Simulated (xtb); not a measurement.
# C4H12Si (SiHMe2Et) at GFN2-xTB

What is the vertical singlet–triplet gap of C4H12Si (SiHMe2Et) at GFN2-xTB? 

The calculation is run with xtb 6.7.1.

11 further runs of the same task are left out: 11 set aside as unsound or not needed.

## Step 1: The system as given

The species is C4H12Si (17 atoms), meant as a singlet with charge 0. SMILES: `[H][Si](C)(C)CC`. The coordinates come from a GFN2-xTB relaxation. This is one conformer, not always the lowest.

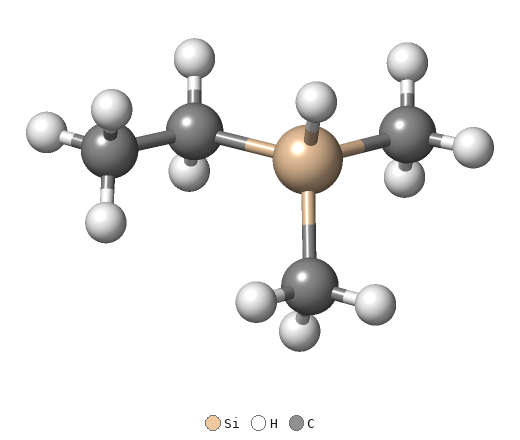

Viewed from a chosen angle; silicon light orange, hydrogen white, carbon grey.

## Step 2: Energy and forces at GFN2-xTB

Input file coord:

```
$coord angs
     0.0598000     0.6326600     0.3535000  Si
    -0.0141800     0.8456100     1.8118500  H
     1.8735300     0.3516700    -0.1520000  C
     2.3123300    -0.4789300     0.3926900  H
     2.4786700     1.2300400     0.0512800  H
     1.9620000     0.1317500    -1.2126900  H
    -0.6225700     2.1624800    -0.5484400  C
    -1.6638900     2.3386100    -0.2977800  H
    -0.5597000     2.0518500    -1.6272100  H
    -0.0659500     3.0543100    -0.2790800  H
    -0.9954400    -0.8881600    -0.1179700  C
    -0.5248700    -2.1796500     0.5408700  C
    -0.9899000    -1.0237800    -1.2016800  H
    -2.0356600    -0.7110100     0.1612500  H
    -1.1583100    -3.0181800     0.2543100  H
     0.4962500    -2.4110400     0.2467000  H
    -0.5520900    -2.0882400     1.6244000  H
$end
```

On the command line:

```sh
$ xtb --gfn 2 --grad -- coord > xtb.out 2> xtb.err
```

Output:

```text
* xtb version 6.7.1
[...]
          :  # basis functions                  38          :
[...]
          :  # electrons                        32          :
[...]
          :  Hamiltonian                  GFN2-xTB          :
[...]
          :  net charge                          0          :
          :  unpaired electrons                  0          :
[...]
   *** convergence criteria satisfied after 13 iterations ***
[...]
         ::                     SUMMARY                     ::
         :::::::::::::::::::::::::::::::::::::::::::::::::::::
         :: total energy             -16.392804809286 Eh    ::
         :: gradient norm              0.000440232676 Eh/a0 ::
         :: HOMO-LUMO gap              6.522691292175 eV    ::
         ::.................................................::
         :: SCC energy               -16.639052916681 Eh    ::
         :: -> isotropic ES            0.019926298532 Eh    ::
         :: -> anisotropic ES          0.006765622944 Eh    ::
         :: -> anisotropic XC          0.009040393106 Eh    ::
         :: -> dispersion             -0.009637823998 Eh    ::
         :: repulsion energy           0.246248107395 Eh    ::
         :: add. restraining           0.000000000000 Eh    ::
         :: total charge              -0.000000000000 e     ::
         :::::::::::::::::::::::::::::::::::::::::::::::::::::
[...]
        16        2.0000           -0.3834687             -10.4347 (HOMO)
        17                         -0.1437642              -3.9120 (LUMO)
[...]
     #   Z          covCN         q      C6AA      α(0)
     1  14 Si       3.549     0.466    99.916    19.255
     2   1 H        0.915    -0.082     4.986     3.493
     3   6 C        3.649    -0.202    24.870     7.164
     4   1 H        0.925     0.026     2.639     2.541
     5   1 H        0.925     0.027     2.636     2.539
     6   1 H        0.925     0.034     2.529     2.487
     7   6 C        3.649    -0.205    24.939     7.174
     8   1 H        0.925     0.024     2.670     2.555
     9   1 H        0.925     0.031     2.570     2.507
    10   1 H        0.925     0.022     2.700     2.569
    11   6 C        3.697    -0.154    23.667     6.959
    12   6 C        3.762    -0.099    22.434     6.752
    13   1 H        0.924     0.023     2.687     2.563
    14   1 H        0.924     0.017     2.785     2.610
[...]
     #   Z sym  total        # sym  WBO       # sym  WBO       # sym  WBO
 ---------------------------------------------------------------------------
     1  14 Si   3.615 --     3 C    0.908     7 C    0.898     2 H    0.884
                            11 C    0.878
     2   1 H    0.993 --     1 Si   0.884
     3   6 C    3.979 --     5 H    0.991     4 H    0.991     6 H    0.985
                             1 Si   0.908
     4   1 H    0.999 --     3 C    0.991
     5   1 H    0.999 --     3 C    0.991
     6   1 H    0.999 --     3 C    0.985
     7   6 C    3.978 --    10 H    0.994     8 H    0.992     9 H    0.987
                             1 Si   0.898
     8   1 H    0.999 --     7 C    0.992
     9   1 H    0.999 --     7 C    0.987
    10   1 H    0.999 --     7 C    0.994
[...]
molecular dipole:
                 x           y           z       tot (Debye)
 q only:        0.053       0.102       0.101
   full:        0.045       0.007      -0.144       0.384
molecular quadrupole (traceless):
[...]
          | TOTAL ENERGY              -16.392804809286 Eh   |
          | GRADIENT NORM               0.000440232676 Eh/α |
          | HOMO-LUMO GAP               6.522691292175 eV   |
           -------------------------------------------------
[...]
```

Standard error:

```text
normal termination of xtb
```

Wall time 0.052 s (1 thread of AMD EPYC 7R13 (Zen 3), shared host).

## Step 3: The triplet

Input file .CHRG:

```
0
```

Input file .UHF:

```
2
```

Input file input.xyz:

```xyz
17

Si     0.05980     0.63266     0.35350
H     -0.01418     0.84561     1.81185
C      1.87353     0.35167    -0.15200
H      2.31233    -0.47893     0.39269
H      2.47867     1.23004     0.05128
H      1.96200     0.13175    -1.21269
C     -0.62257     2.16248    -0.54844
H     -1.66389     2.33861    -0.29778
H     -0.55970     2.05185    -1.62721
H     -0.06595     3.05431    -0.27908
C     -0.99544    -0.88816    -0.11797
C     -0.52487    -2.17965     0.54087
H     -0.98990    -1.02378    -1.20168
H     -2.03566    -0.71101     0.16125
H     -1.15831    -3.01818     0.25431
H      0.49625    -2.41104     0.24670
H     -0.55209    -2.08824     1.62440
```

On the command line:

```sh
$ xtb input.xyz --gfn 2 --grad > xtb.out
```

Output:

```text
* xtb version 6.7.1
[...]
          :  # basis functions                  38          :
[...]
          :  # electrons                        32          :
[...]
          :  Hamiltonian                  GFN2-xTB          :
[...]
          :  net charge                          0          :
          :  unpaired electrons                  2          :
[...]
   *** convergence criteria satisfied after 26 iterations ***
[...]
         ::                     SUMMARY                     ::
         :::::::::::::::::::::::::::::::::::::::::::::::::::::
         :: total energy             -16.141999568969 Eh    ::
         :: gradient norm              0.126273912750 Eh/a0 ::
         :: HOMO-LUMO gap              0.581842347649 eV    ::
         ::.................................................::
         :: SCC energy               -16.388247676364 Eh    ::
         :: -> isotropic ES            0.009192418294 Eh    ::
         :: -> anisotropic ES          0.005564564335 Eh    ::
         :: -> anisotropic XC         -0.001618492958 Eh    ::
         :: -> dispersion             -0.009524733690 Eh    ::
         :: repulsion energy           0.246248107395 Eh    ::
         :: add. restraining           0.000000000000 Eh    ::
         :: total charge               0.000000000646 e     ::
         :::::::::::::::::::::::::::::::::::::::::::::::::::::
[...]
        17        1.0000           -0.1242930              -3.3822 (HOMO)
        18        0.0000           -0.1029107              -2.8003 (LUMO)
[...]
     #   Z          covCN         q      C6AA      α(0)
     1  14 Si       3.549     0.288   104.544    19.696
     2   1 H        0.915    -0.081     4.935     3.475
     3   6 C        3.649    -0.158    23.935     7.028
     4   1 H        0.925     0.040     2.452     2.449
     5   1 H        0.925     0.008     2.929     2.676
     6   1 H        0.925     0.016     2.795     2.614
     7   6 C        3.649    -0.172    24.231     7.071
     8   1 H        0.925     0.022     2.701     2.570
     9   1 H        0.925     0.020     2.730     2.584
    10   1 H        0.925     0.020     2.734     2.586
    11   6 C        3.697    -0.083    22.255     6.748
    12   6 C        3.762    -0.118    22.810     6.808
    13   1 H        0.924     0.019     2.753     2.595
    14   1 H        0.924     0.013     2.840     2.635
[...]
     #   Z sym  total        # sym  WBO       # sym  WBO       # sym  WBO
 ---------------------------------------------------------------------------
     1  14 Si   2.732 --     2 H    0.857     7 C    0.716     3 C    0.643
                            11 C    0.520
     2   1 H    0.958 --     1 Si   0.857
     3   6 C    3.737 --     5 H    1.004     6 H    0.996     4 H    0.992
                             1 Si   0.643
     4   1 H    0.991 --     3 C    0.992
     5   1 H    0.995 --     3 C    1.004
     6   1 H    0.996 --     3 C    0.996
     7   6 C    3.785 --    10 H    0.980     8 H    0.980     9 H    0.976
                             1 Si   0.716
     8   1 H    0.992 --     7 C    0.980
     9   1 H    0.997 --     7 C    0.976
    10   1 H    0.992 --     7 C    0.980
[...]
molecular dipole:
                 x           y           z       tot (Debye)
 q only:       -0.099      -0.538       0.135
   full:       -0.294      -0.192      -0.952       2.580
molecular quadrupole (traceless):
[...]
          | TOTAL ENERGY              -16.141999568969 Eh   |
          | GRADIENT NORM               0.126273912750 Eh/α |
          | HOMO-LUMO GAP               0.581842347649 eV   |
           -------------------------------------------------
[...]
```

Standard error:

```text
normal termination of xtb
```

Wall time 0.048 s (1 thread of AMD EPYC 7R13 (Zen 3), shared host).

## Step 4: Outcome

At GFN2-xTB:

| quantity | value |
| --- | --- |
| singlet: total energy | -16.39280 Eh |
| singlet: dipole moment | 0.38 D |
| singlet: HOMO energy | -10.43 eV |
| singlet: LUMO energy | -3.91 eV |
| singlet: HOMO–LUMO gap | 6.52 eV |
| singlet: dispersion energy | -25.30 kJ/mol |
| singlet: largest force on an atom | 0.014 eV/Å |
| singlet: mean polarisability (D4 model) | 78.8 bohr³ |
| triplet: total energy | -16.14200 Eh |
| triplet: dipole moment | 2.58 D |
| triplet: HOMO energy (partly filled) | -3.38 eV |
| triplet: LUMO energy | -2.80 eV |
| triplet: dispersion energy | -25.01 kJ/mol |
| triplet: largest force on an atom | 5.143 eV/Å |
| triplet: mean polarisability (D4 model) | 78.6 bohr³ |
| vertical energy of the triplet above the singlet | 6.825 eV |

The method runs without spin polarisation, so open shells lack the exchange term that lowers high spin: such gaps come out too high and can have the wrong sign. At this shape the triplet lies 6.82 eV (157 kcal/mol) above the singlet. Mulliken charges (triplet) run from -0.17 on C7 to +0.29 on Si1.
